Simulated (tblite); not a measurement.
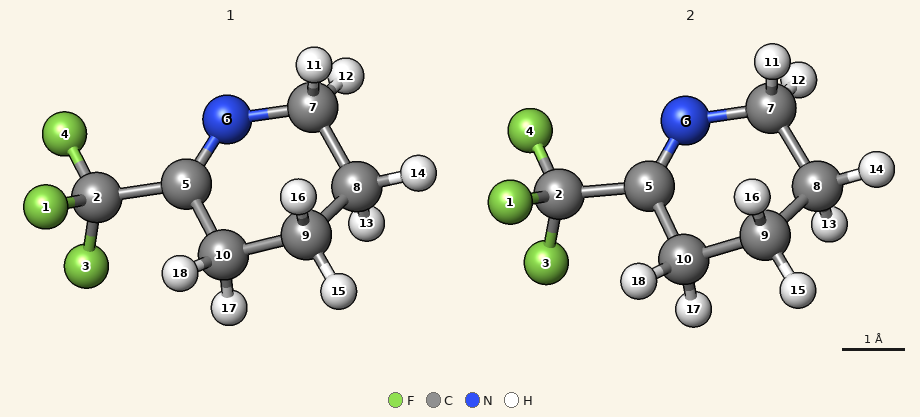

Two geometries of C$_{6}$H$_{8}$F$_{3}$N, drawn at one scale. One is the start of a relaxation, the other its converged end. The picture is a ball-and-stick view, seen at a tilt.

Level of theory: GFN2-xTB geometry optimisation, gas phase in tblite. 

> Which one is relaxed?

Structure 2 is the relaxed one. Over 51 geometry steps the energy falls by 18.4 kJ/mol. The largest move after the best rigid fit is that of H12, 0.17 Å. By element the largest moves are H 0.17 Å, F 0.12 Å, C 0.09 Å, N 0.06 Å. Among the contacts that change: C5–N6 1.288 → 1.255 Å, C2–F4 1.360 → 1.330 Å, N6–C7 1.456 → 1.432 Å, C7–C8 1.509 → 1.529 Å. Among the angles between lasting bonds that change: C2–C5–N6 122.0° → 117.2°, N6–C5–C10 123.7° → 128.1°, C5–C10–C9 113.4° → 109.5°. The run took 0.35 s on 1 thread of Arm Neoverse V1, with other jobs on the host.
